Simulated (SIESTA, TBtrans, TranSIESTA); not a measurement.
# Ir(111) with the stacking steps - - - -: electron transport, part 2 of 3

Which level of theory is enough for the transmission of Ir(111) with the stacking steps - - - -? The current runs along the third cell vector; the first and last atoms are layers of the leads.

SIESTA 5.4.2, TranSIESTA 5.4.2 and TBtrans 5.4.2; PBE, numerical atomic orbitals (DZP), PseudoDojo norm-conserving files converted to PSML; other levels are named step by step (the session's first sound run).

So far. Step 2 (The electrode): SIESTA lists orbital radii in bohr. The longest on the lead's atoms, 5.96 bohr, is 3.15 Å, so two such orbitals overlap up to 6.31 Å; the nearest atoms of layers two apart are 9.08 Å apart. The projectors of the pseudopotentials let the Hamiltonian reach a little farther than the overlap. Step 3 (Self-consistent junction, 0 V, case PBE, DZP): The open region is not held to a fixed charge; it ends 0.0016 electron over neutrality, which is small.

## (4) Transmission at zero bias, case PBE, DZP

This step: PBE, numerical atomic orbitals (DZP), PseudoDojo norm-conserving files converted to PSML; open system by non-equilibrium Green functions (TBtrans 5.4.2).

T(E) comes from the Green function of the saved Hamiltonian with both leads attached, energy by energy.

The input, TBT.fdf:

```
TS.Voltage 0 eV
%block TBT.k
  18 0 0 0.0
  0 18 0 0.0
  0 0 1 0.0
%endblock TBT.k
%block TBT.Contour.line
  from -1.02 eV to 1.02 eV
  delta 0.04 eV
  method mid-rule
%endblock TBT.Contour.line
TBT.T.Bulk true
TBT.DOS.Gf true
TBT.T.Eig 0
TBT.Elecs.Eta 0.0001 eV
%include DEV.fdf
```

Started as:

```bash
$ OMP_NUM_THREADS=1 mpirun -n 4 tbtrans TBT.fdf > dzp.tbt0.out
```

Output:

```text
[set-up: chosen lines alone; mixer, timer, moment and ruler lines and repeats of a warning are left out throughout]
                           *  WELCOME TO TBtrans  *
reinit: Reading from file TBT.fdf
reinit: System Label: DEV
tbt: Number of transport k-points = 164
tbt: Electronic temperature (reference)             =  300.0000 K
tbt: No applied bias
tbt:           >> Electrodes <<
tbt: >> Left
tbt:   Chemical shift                               =    0.000000 eV
tbt:   Electronic temperature                       =  300.000000 K
tbt:   Electrode self-energy imaginary Eta          =  0.1000E-03 eV
tbt: >> Right
tbt:   Chemical shift                               =    0.000000 eV
tbt:   Electronic temperature                       =  300.000000 K
tbt:   Electrode self-energy imaginary Eta          =  0.1000E-03 eV
ts:              >> TBtrans contour <<
 Left principal cell is perfect!
 Right principal cell is perfect!
Region (11): [A]-device
  [ 4 -- 14 ]
  [ 1 -- 3 ]
  [ 4 -- 5 ]
  [ 15 -- 17 ]
  [ 13 -- 14 ]
Region (6): [TRI] device region
tbt: [memory] sum of electrode and sparse: 9.176 MB
tbt: Estimated file size of DEV.TBT.nc: 10.411 MB
[...]
Currents (ensure entire Fermi function window):
Left -> Right, V [V] / I [A]:  0.00000     V /  0.00000     A
Left -> Right, V [V] / P [W]:  0.00000     V /  0.00000     W
```

Run time: 58 s. Hardware: 4 MPI ranks of Arm Neoverse V1, shared host; peak memory 0.2 GiB.

This step gave:

```
transmission at the Fermi level : 1.387
open channels of the lead       : 1.690
conductance                     : 1.361 G₀
conductance per area            : 1.63e15 S/m²
```

One spin. Table of transmission by energy, zero at the Fermi level:

```tsv
energy (eV)	transmission
-1.000	0.960
-0.840	0.987
-0.680	1.02
-0.520	1.11
-0.400	1.19
-0.240	1.21
-0.080	1.29
0.000	1.39
0.080	1.35
0.240	1.49
0.360	1.57
0.400	1.51
0.520	1.42
0.640	1.48
0.680	1.42
0.840	1.13
1.000	0.756
```

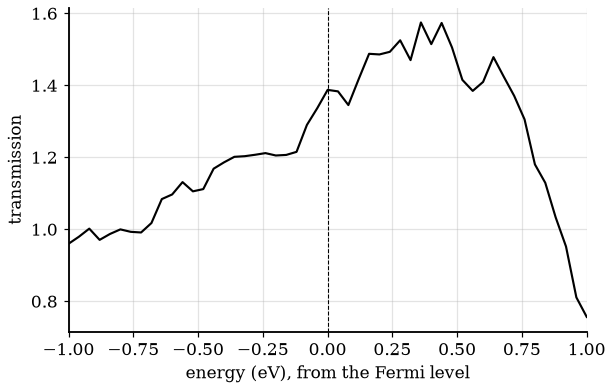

Transmission against energy.

At the mean Fermi level; k in fractions of b1, b2. Transmission by k, the first 40 of 164 rows:

```tsv
k1	k2	weight	t
-0.4444	2.27e-17	0.006173	1.596
-0.3889	4.51e-18	0.006173	0.9991
-0.3333	2.59e-17	0.006173	1.854
-0.2778	2.74e-17	0.006173	1.958
-0.2222	1.14e-17	0.006173	1.929
-0.1667	1.29e-17	0.006173	1.863
-0.1111	5.68e-18	0.006173	1.761
-0.05556	2.84e-18	0.006173	1.642
0	0	0.003086	1.282
0.5	-1.35e-18	0.003086	1.489
-0.4444	0.05556	0.006173	1.122
-0.3889	0.05556	0.006173	0.827
-0.3333	0.05556	0.006173	2.571
-0.2778	0.05556	0.006173	1.277
-0.2222	0.05556	0.006173	1.925
-0.1667	0.05556	0.006173	1.945
-0.1111	0.05556	0.006173	1.917
-0.05556	0.05556	0.006173	1.871
0	0.05556	0.006173	1.642
0.05556	0.05556	0.006173	1.642
0.1111	0.05556	0.006173	1.871
0.1667	0.05556	0.006173	1.917
0.2222	0.05556	0.006173	1.945
0.2778	0.05556	0.006173	1.925
0.3333	0.05556	0.006173	1.277
0.3889	0.05556	0.006173	2.571
0.4444	0.05556	0.006173	0.827
0.5	0.05556	0.006173	1.122
-0.4444	0.1111	0.006173	0.9918
-0.3889	0.1111	0.006173	1.004
-0.3333	0.1111	0.006173	1.22
-0.2778	0.1111	0.006173	1.866
-0.2222	0.1111	0.006173	1.125
-0.1667	0.1111	0.006173	1.934
-0.1111	0.1111	0.006173	1.958
-0.05556	0.1111	0.006173	1.917
0	0.1111	0.006173	1.761
0.05556	0.1111	0.006173	1.871
0.1111	0.1111	0.006173	1.761
0.1667	0.1111	0.006173	1.917
```

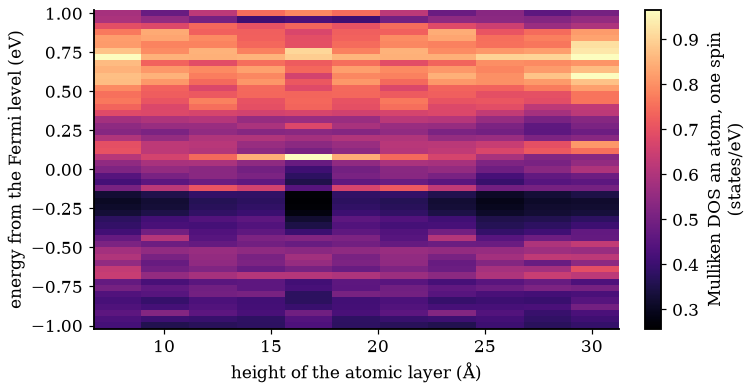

Mulliken DOS an atom, one spin over height of the atomic layer and energy from the Fermi level.

One spin. The open channels of the lead by energy, zero at the Fermi level:

```tsv
energy (eV)	open channels of the lead
-1.000	1.54
-0.880	1.50
-0.760	1.57
-0.640	1.65
-0.520	1.63
-0.400	1.56
-0.280	1.45
-0.160	1.45
-0.040	1.58
0.000	1.69
0.040	1.69
0.160	1.87
0.280	1.75
0.400	1.86
0.520	2.04
0.640	2.02
0.760	1.86
0.880	1.56
1.000	1.16
```

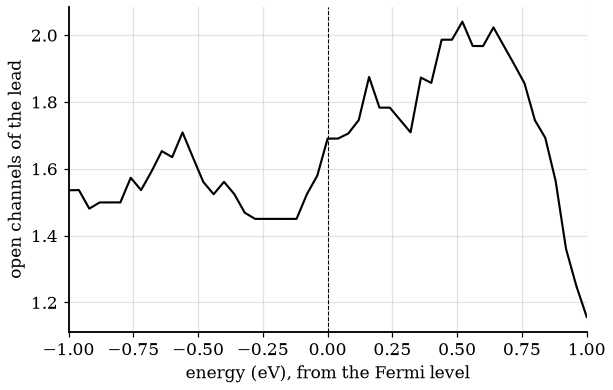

Open channels of the lead against energy.

One spin; device region. The density of states, device by energy, zero at the Fermi level; read off at these points:

```tsv
energy (eV)	density of states, device (states/eV)
-1.000	4.22
-0.840	4.50
-0.680	6.56
-0.520	6.11
-0.400	4.86
-0.240	3.69
-0.120	6.43
-0.080	4.86
0.000	5.71
0.080	7.76
0.240	5.68
0.400	7.66
0.520	8.10
0.600	9.05
0.680	8.33
0.720	9.73
0.840	8.58
1.000	6.56
```

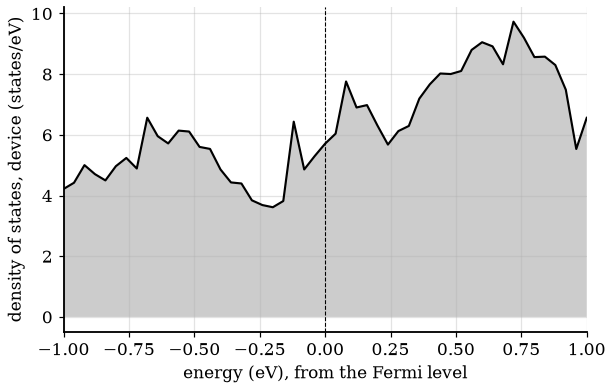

Density of states, device against energy.

The conductance is 1.36 G0. By hand: With G0 = 2e²/h = 77.48 µS, G = 1.36 × 77.48 µS = 105 µS, a resistance of 9.48 kΩ a cell. Per area that is a resistance of 6.1e-4 Ω µm², or 0.108 fΩ m² once the contact resistance of the lead's 1.650 channels (thermal mean) is taken off.

## (5) Self-consistent junction, 0 V, case energy shift 0.02 Ry

This step: PBE, numerical atomic orbitals (DZP), PseudoDojo norm-conserving files converted to PSML; open system by non-equilibrium Green functions (TranSIESTA 5.4.2).

Changed here: energy shift 0.02 Ry. The energy shift sets how far the orbitals reach: a smaller one gives longer tails, which matter for tunnelling. The electrode was run again at this level first.

The input, DEV.fdf:

```
SystemLabel DEV
NumberOfAtoms 17
NumberOfSpecies 1
%block ChemicalSpeciesLabel
  1 77 Ir
%endblock ChemicalSpeciesLabel
LatticeConstant 1.0 Ang
%block LatticeVectors
  2.736503 0.000000 0.000000
  1.368252 2.369881 0.000000
  0.000000 0.000000 37.983874
%endblock LatticeVectors
AtomicCoordinatesFormat Ang
%block AtomicCoordinatesAndAtomicSpecies
  0.000000 0.000000 1.117173 1
  1.368252 0.789960 3.351518 1
  2.736503 1.579921 5.585864 1
  0.000000 0.000000 7.820209 1
  1.368252 0.789960 10.054555 1
  2.736503 1.579921 12.288900 1
  1.368252 0.789960 14.523246 1
  0.000000 0.000000 16.757592 1
  2.736503 1.579921 18.991937 1
  1.368252 0.789960 21.226283 1
  2.736503 1.579921 23.460628 1
  0.000000 0.000000 25.694974 1
  1.368252 0.789960 27.929319 1
  2.736503 1.579921 30.163665 1
  0.000000 0.000000 32.398010 1
  1.368252 0.789960 34.632356 1
  2.736503 1.579921 36.866701 1
%endblock AtomicCoordinatesAndAtomicSpecies
XC.Functional GGA
XC.Authors PBE
PAO.BasisSize DZP
PAO.EnergyShift 0.02 Ry
PAO.SplitNorm 0.15
Mesh.Cutoff 300 Ry
ElectronicTemperature 300 K
Spin non-polarized
MaxSCFIterations 200
SCF.MustConverge true
SCF.DM.Tolerance 0.002
SCF.H.Tolerance 0.03 eV
TS.SCF.DM.Tolerance 0.0001
TS.SCF.H.Tolerance 2.205e-04 Ry
SCF.Mixer.Method Pulay
SCF.Mixer.Weight 0.05
SCF.Mixer.History 10
WriteMullikenPop 1
%block kgrid.MonkhorstPack
  10 0 0 0.0
  0 10 0 0.0
  0 0 2 0.0
%endblock kgrid.MonkhorstPack
%block TS.Elecs
  Left
  Right
%endblock TS.Elecs
%block TS.Elec.Left
  HS ELEC.TSHS
  DM-init bulk
  chemical-potential Left
  semi-inf-direction -A3
  electrode-position 1
  bulk true
  Eta 0.0001 eV
  Out-of-core true
  tbt.Out-of-core false
%endblock TS.Elec.Left
%block TS.Elec.Right
  HS ELEC.TSHS
  DM-init bulk
  chemical-potential Right
  semi-inf-direction +A3
  electrode-position end -1
  bulk true
  Eta 0.0001 eV
  Out-of-core true
  tbt.Out-of-core false
%endblock TS.Elec.Right
%block TS.ChemPots
  Left
  Right
%endblock TS.ChemPots
%block TS.ChemPot.Left
  mu V/2
  contour.eq
    begin
      C-Left
      T-Left
    end
%endblock TS.ChemPot.Left
%block TS.Contour.C-Left
  part circle
  from -120.0 eV + V/2 to -10 kT + V/2
  points 40
  method g-legendre
%endblock TS.Contour.C-Left
%block TS.Contour.T-Left
  part tail
  from prev to inf
  points 10
  method g-fermi
%endblock TS.Contour.T-Left
%block TS.ChemPot.Right
  mu -V/2
  contour.eq
    begin
      C-Right
      T-Right
    end
%endblock TS.ChemPot.Right
%block TS.Contour.C-Right
  part circle
  from -120.0 eV - V/2 to -10 kT - V/2
  points 40
  method g-legendre
%endblock TS.Contour.C-Right
%block TS.Contour.T-Right
  part tail
  from prev to inf
  points 10
  method g-fermi
%endblock TS.Contour.T-Right
TS.Elecs.Neglect.Principal true
TS.Contours.Eq.Pole 2.5 eV
%block TS.Contours.nEq
  neq
%endblock TS.Contours.nEq
%block TS.Contour.nEq.neq
  part line
  from -|V|/2 - 5 kT to |V|/2 + 5 kT
  delta 0.02 eV
  method mid-rule
%endblock TS.Contour.nEq.neq
Diag.ParallelOverK true
SaveElectrostaticPotential true
DM.UseSaveDM true
SolutionMethod transiesta
TS.Voltage 0 eV
TS.SCF.dQ.Converge false
TS.Contours.nEq.Eta 0.005 eV
```

Started as:

```bash
$ OMP_NUM_THREADS=1 mpirun -n 4 siesta DEV.fdf > short.scf0.out
```

Output:

```text
[...]
initatomlists: Number of atoms, orbitals, and projectors:     17   323   544
siesta: k-grid: Number of k-points = 116
ts: Voltage                                         =    0.0000 Volts
Attempting to read DM, EDM from TSDE file... Failed...
Attempting to read DM from file... Failed...
InitMesh: MESH = 30 x 30 x 400 = 360000
[...]
iscf     Eharris(eV)        E_KS(eV)     FreeEng(eV)     dDmax    Ef(eV) dHmax(eV)
[...]
ts-scf:   14   -59424.772977   -59424.770819   -59424.770819  0.000021 -1.667597  0.004524
[...]
ts-scf:   16   -59424.772380   -59424.771465   -59424.771465  0.000038 -1.667597  0.003402
ts-q:   186.357    50.357     0.643    50.357     0.643  0.136E-02
ts-scf:   17   -59424.770185   -59424.770838   -59424.770838  0.000042 -1.667597  0.000478
[...]
SCF Convergence by DM+H criterion
max |DM_out - DM_in|         :     0.0000416394
max |H_out - H_in|      (eV) :     0.0004784558
     Q(TS) - Q(dev)          :     0.0013615335
SCF cycle converged after 17 iterations
Total charge                  [Q]  :    289.00136
Excess charge                [dQ]  :  1.36153E-03
siesta:         Total =  -53235.811881
siesta:         Fermi =      -1.667597
Job completed
```

Wall time 2.6 min (4 MPI ranks); peak memory 0.92 GiB.

The open region is not held to a fixed charge; it ends 0.0014 electron over neutrality, which is small.

## (6) Transmission at zero bias, case energy shift 0.02 Ry

This step: PBE, numerical atomic orbitals (DZP), PseudoDojo norm-conserving files converted to PSML; open system by non-equilibrium Green functions (TBtrans 5.4.2).

TBT.fdf is that of step 4.

Started as:

```bash
$ OMP_NUM_THREADS=1 mpirun -n 4 tbtrans TBT.fdf > short.tbt0.out
```

Output:

```text
[set-up: chosen lines alone; mixer, timer, moment and ruler lines and repeats of a warning are left out throughout]
                           *  WELCOME TO TBtrans  *
reinit: Reading from file TBT.fdf
reinit: System Label: DEV
tbt: Number of transport k-points = 164
tbt: Electronic temperature (reference)             =  300.0000 K
tbt: No applied bias
tbt:           >> Electrodes <<
tbt: >> Left
tbt:   Chemical shift                               =    0.000000 eV
tbt:   Electronic temperature                       =  300.000000 K
[...]
tbt:   Electronic temperature                       =  300.000000 K
tbt:   Electrode self-energy imaginary Eta          =  0.1000E-03 eV
ts:              >> TBtrans contour <<
 Left principal cell is perfect!
 Right principal cell is perfect!
Region (11): [A]-device
  [ 4 -- 14 ]
  [ 1 -- 3 ]
  [ 4 -- 5 ]
  [ 15 -- 17 ]
  [ 13 -- 14 ]
Region (6): [TRI] device region
tbt: [memory] sum of electrode and sparse: 7.272 MB
tbt: Estimated file size of DEV.TBT.nc: 10.411 MB
[...]
Currents (ensure entire Fermi function window):
Left -> Right, V [V] / I [A]:  0.00000     V /  0.00000     A
Left -> Right, V [V] / P [W]:  0.00000     V /  0.00000     W
```

Elapsed: 57 s, on 4 MPI ranks; peak memory 0.19 GiB.

One spin. Table of transmission by energy, zero at the Fermi level:

```tsv
energy (eV)	transmission
-1.000	0.946
-0.800	0.986
-0.600	1.09
-0.400	1.18
-0.200	1.19
0.000	1.39
0.200	1.47
0.400	1.50
0.440	1.56
0.600	1.42
0.640	1.47
0.800	1.17
1.000	0.782
```

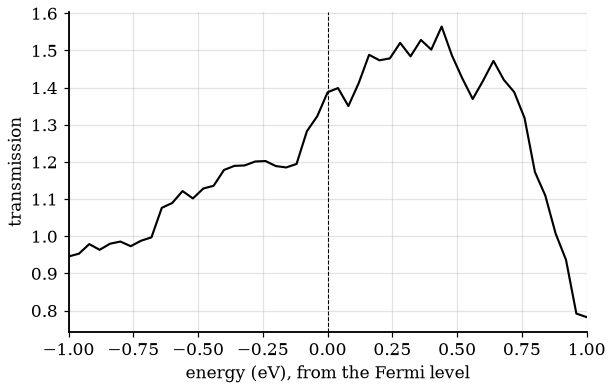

Transmission against energy.

The conductance is 1.36 G0, within 0.5 % of that of the case PBE, DZP. Per area that is a resistance of 6.1e-4 Ω µm², or 0.105 fΩ m² once the contact resistance of the lead's 1.642 channels (thermal mean) is taken off.

## (7) The junction at zero bias, case basis TZP

This step: PBE, numerical atomic orbitals (TZP), PseudoDojo norm-conserving files converted to PSML; open system by non-equilibrium Green functions (TranSIESTA 5.4.2).

Changed here: basis TZP. A smaller basis is cheaper as a rule and a larger one more complete; the conductance shows what that is worth. The electrode was run again at this level first.

Edit DEV.fdf of step 5 so:

```diff
@@ -34,4 +34,4 @@
 XC.Authors PBE
-PAO.BasisSize DZP
-PAO.EnergyShift 0.02 Ry
+PAO.BasisSize TZP
+PAO.EnergyShift 0.01 Ry
 PAO.SplitNorm 0.15
```

Started as:

```bash
$ OMP_NUM_THREADS=1 mpirun -n 4 siesta DEV.fdf > tzp.scf0.out
```

Output:

```text
[...]
initatomlists: Number of atoms, orbitals, and projectors:     17   425   544
siesta: k-grid: Number of k-points = 116
ts: Voltage                                         =    0.0000 Volts
Attempting to read DM, EDM from TSDE file... Failed...
Attempting to read DM from file... Failed...
InitMesh: MESH = 30 x 30 x 400 = 360000
[...]
iscf     Eharris(eV)        E_KS(eV)     FreeEng(eV)     dDmax    Ef(eV) dHmax(eV)
[...]
ts-scf:   15   -59440.113314   -59440.113827   -59440.113827  0.000037 -2.571303  0.003115
[...]
ts-scf:   17   -59440.102224   -59440.113327   -59440.113327  0.000200 -2.571303  0.001958
ts-q:   186.380    50.381     0.620    50.381     0.620  0.142E-02
ts-scf:   18   -59440.115702   -59440.114512   -59440.114512  0.000048 -2.571303  0.001648
[...]
SCF Convergence by DM+H criterion
max |DM_out - DM_in|         :     0.0000481539
max |H_out - H_in|      (eV) :     0.0016478513
     Q(TS) - Q(dev)          :     0.0014157178
SCF cycle converged after 18 iterations
Total charge                  [Q]  :    289.00142
Excess charge                [dQ]  :  1.41572E-03
siesta:         Total =  -53253.383668
siesta:         Fermi =      -2.571303
Job completed
```

The job ended after 5.6 min (4 MPI ranks; peak memory 1.2 GiB).

The open region is not held to a fixed charge; it ends 0.0014 electron over neutrality, which is small.

## (8) T(E) at 0 V, case basis TZP

This step: PBE, numerical atomic orbitals (TZP), PseudoDojo norm-conserving files converted to PSML; open system by non-equilibrium Green functions (TBtrans 5.4.2).

TBT.fdf is that of step 6.

Started as:

```bash
$ OMP_NUM_THREADS=1 mpirun -n 4 tbtrans TBT.fdf > tzp.tbt0.out
```

Output:

```text
[set-up: chosen lines alone; mixer, timer, moment and ruler lines and repeats of a warning are left out throughout]
                           *  WELCOME TO TBtrans  *
reinit: Reading from file TBT.fdf
reinit: System Label: DEV
tbt: Number of transport k-points = 164
tbt: Electronic temperature (reference)             =  300.0000 K
tbt: No applied bias
tbt:           >> Electrodes <<
tbt: >> Left
tbt:   Chemical shift                               =    0.000000 eV
tbt:   Electronic temperature                       =  300.000000 K
[...]
tbt:   Electronic temperature                       =  300.000000 K
tbt:   Electrode self-energy imaginary Eta          =  0.1000E-03 eV
ts:              >> TBtrans contour <<
 Left principal cell is perfect!
 Right principal cell is perfect!
Region (11): [A]-device
  [ 4 -- 14 ]
  [ 1 -- 3 ]
  [ 4 -- 5 ]
  [ 15 -- 17 ]
  [ 13 -- 14 ]
Region (6): [TRI] device region
tbt: [memory] sum of electrode and sparse: 15.687 MB
tbt: Estimated file size of DEV.TBT.nc: 13.666 MB
[...]
Currents (ensure entire Fermi function window):
Left -> Right, V [V] / I [A]:  0.00000     V /  0.00000     A
Left -> Right, V [V] / P [W]:  0.00000     V /  0.00000     W
```

The job ended after 2 min (4 MPI ranks; peak memory 0.23 GiB).

One spin. The transmission by energy, zero at the Fermi level:

```tsv
energy (eV)	transmission
-1.000	0.959
-0.800	0.999
-0.600	1.10
-0.400	1.18
-0.200	1.21
0.000	1.39
0.200	1.48
0.400	1.52
0.440	1.57
0.600	1.41
0.640	1.48
0.800	1.18
1.000	0.753
```

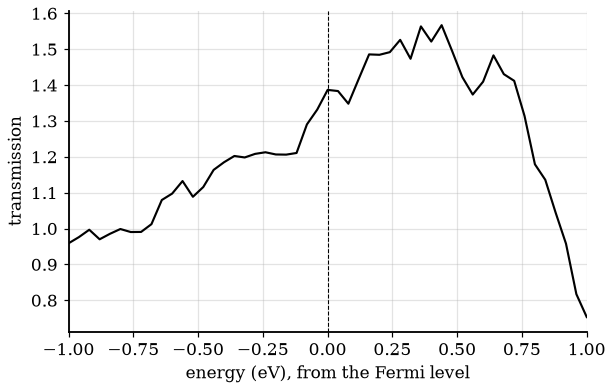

Transmission, plotted against energy.

The conductance is 1.36 G0, within 0.5 % of that of the case PBE, DZP. Per area that is a resistance of 6.2e-4 Ω µm², or 0.108 fΩ m² once the contact resistance of the lead's 1.649 channels (thermal mean) is taken off.

## (9) The junction at zero bias, case functional LDA

This step: LDA, numerical atomic orbitals (DZP), PseudoDojo norm-conserving files converted to PSML; open system by non-equilibrium Green functions (TranSIESTA 5.4.2).

Changed here: functional LDA. The functional moves the levels of the channel against the Fermi level. The electrode was run again at this level first.

Edit DEV.fdf of step 7 so:

```diff
@@ -32,5 +32,5 @@
 %endblock AtomicCoordinatesAndAtomicSpecies
-XC.Functional GGA
-XC.Authors PBE
-PAO.BasisSize TZP
+XC.Functional LDA
+XC.Authors PW92
+PAO.BasisSize DZP
 PAO.EnergyShift 0.01 Ry
```

Started as:

```bash
$ OMP_NUM_THREADS=1 mpirun -n 4 siesta DEV.fdf > lda.scf0.out
```

Output:

```text
[...]
initatomlists: Number of atoms, orbitals, and projectors:     17   323   544
siesta: k-grid: Number of k-points = 116
ts: Voltage                                         =    0.0000 Volts
Attempting to read DM, EDM from TSDE file... Failed...
Attempting to read DM from file... Failed...
InitMesh: MESH = 30 x 30 x 400 = 360000
[...]
iscf     Eharris(eV)        E_KS(eV)     FreeEng(eV)     dDmax    Ef(eV) dHmax(eV)
[...]
ts-scf:   13   -59344.289615   -59344.273942   -59344.273942  0.000264 -2.559974  0.003436
[...]
ts-scf:   15   -59344.281352   -59344.280325   -59344.280325  0.000016 -2.559974  0.004371
ts-q:   186.425    50.425     0.576    50.425     0.576  0.156E-02
ts-scf:   16   -59344.277703   -59344.279006   -59344.279006  0.000067 -2.559974  0.001434
[...]
SCF Convergence by DM+H criterion
max |DM_out - DM_in|         :     0.0000668934
max |H_out - H_in|      (eV) :     0.0014343230
     Q(TS) - Q(dev)          :     0.0015627199
SCF cycle converged after 16 iterations
Total charge                  [Q]  :    289.00156
Excess charge                [dQ]  :  1.56272E-03
siesta:         Total =  -53159.670654
siesta:         Fermi =      -2.559974
Job completed
```

Run time: 2.8 min. Hardware: 4 MPI ranks; peak memory 0.99 GiB.

The open region is not held to a fixed charge; it ends 0.0016 electron over neutrality, which is small.

## (10) T(E) at 0 V, case functional LDA

This step: LDA, numerical atomic orbitals (DZP), PseudoDojo norm-conserving files converted to PSML; open system by non-equilibrium Green functions (TBtrans 5.4.2).

TBT.fdf is that of step 8.

Started as:

```bash
$ OMP_NUM_THREADS=1 mpirun -n 4 tbtrans TBT.fdf > lda.tbt0.out
```

Output:

```text
[set-up: chosen lines alone; mixer, timer, moment and ruler lines and repeats of a warning are left out throughout]
                           *  WELCOME TO TBtrans  *
reinit: Reading from file TBT.fdf
reinit: System Label: DEV
tbt: Number of transport k-points = 164
tbt: Electronic temperature (reference)             =  300.0000 K
tbt: No applied bias
tbt:           >> Electrodes <<
tbt: >> Left
tbt:   Chemical shift                               =    0.000000 eV
tbt:   Electronic temperature                       =  300.000000 K
[...]
tbt:   Electronic temperature                       =  300.000000 K
tbt:   Electrode self-energy imaginary Eta          =  0.1000E-03 eV
ts:              >> TBtrans contour <<
 Left principal cell is perfect!
 Right principal cell is perfect!
Region (11): [A]-device
  [ 4 -- 14 ]
  [ 1 -- 3 ]
  [ 4 -- 5 ]
  [ 15 -- 17 ]
  [ 13 -- 14 ]
Region (6): [TRI] device region
tbt: [memory] sum of electrode and sparse: 9.175 MB
tbt: Estimated file size of DEV.TBT.nc: 10.411 MB
[...]
Currents (ensure entire Fermi function window):
Left -> Right, V [V] / I [A]:  0.00000     V /  0.00000     A
Left -> Right, V [V] / P [W]:  0.00000     V /  0.00000     W
```

Wall time 58 s (4 MPI ranks); peak memory 0.2 GiB.

One spin. Transmission against energy, zero at the Fermi level:

```tsv
energy (eV)	transmission
-1.000	0.961
-0.840	0.990
-0.680	1.06
-0.520	1.11
-0.400	1.19
-0.240	1.21
-0.080	1.30
0.000	1.40
0.080	1.35
0.240	1.51
0.400	1.52
0.440	1.56
0.520	1.42
0.640	1.48
0.680	1.44
0.840	1.13
1.000	0.773
```

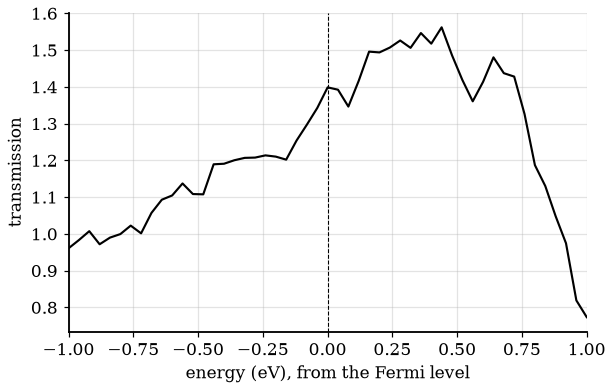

Transmission, plotted against energy.

The conductance is 1.37 G0, 0.64 % over that of the case PBE, DZP. Per area that is a resistance of 6.1e-4 Ω µm², or 0.105 fΩ m² once the contact resistance of the lead's 1.655 channels (thermal mean) is taken off.

(Part 2 of 3 ends here.)

[Logs are printed without paths, hosts, clocks, repeated set-up lines and the standing remarks that a program may print on its own settings, such as how far it seeks lower states.]

[Hosts, paths, dates, database ids (printed as entryN), source tags and the programs' standing remarks are cut or masked in the printed files.]

[The hand estimate by Mott's formula is printed only where it lies within 25 % of the full integral.]
